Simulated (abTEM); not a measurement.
# Atom columns of TiFe along [001]: a STEM simulation

TiFe (space group Pm3̄m, No. 221); a = 2.960 Å. Multislice simulation (abTEM) with 200 keV electrons focused to a probe of 25 mrad half-angle, through 24 Å of crystal along [001], averaged over 2 snapshots of vibrating atoms. The potential is that of free atoms plus the change by bonding from a PBE density from GPAW (a 450 eV cutoff and 8 × 8 × 8 k-points). The annular bright-field detector collects from 12 to 25 mrad.

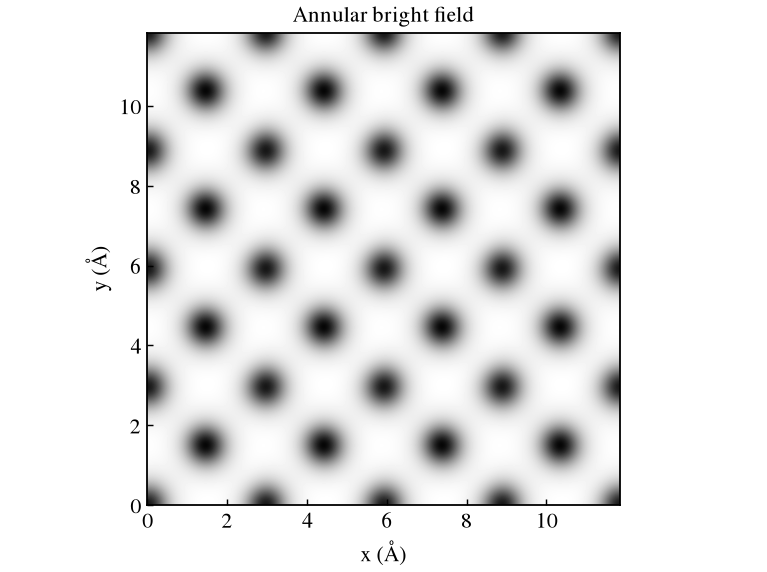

In the annular bright field atoms are dark: the Fe column lies about 34 % under the open gap and Ti about 31 %.

The run (abTEM, STEM image, TiFe) took 19 s on 1 thread of Arm Neoverse N1, shared host.
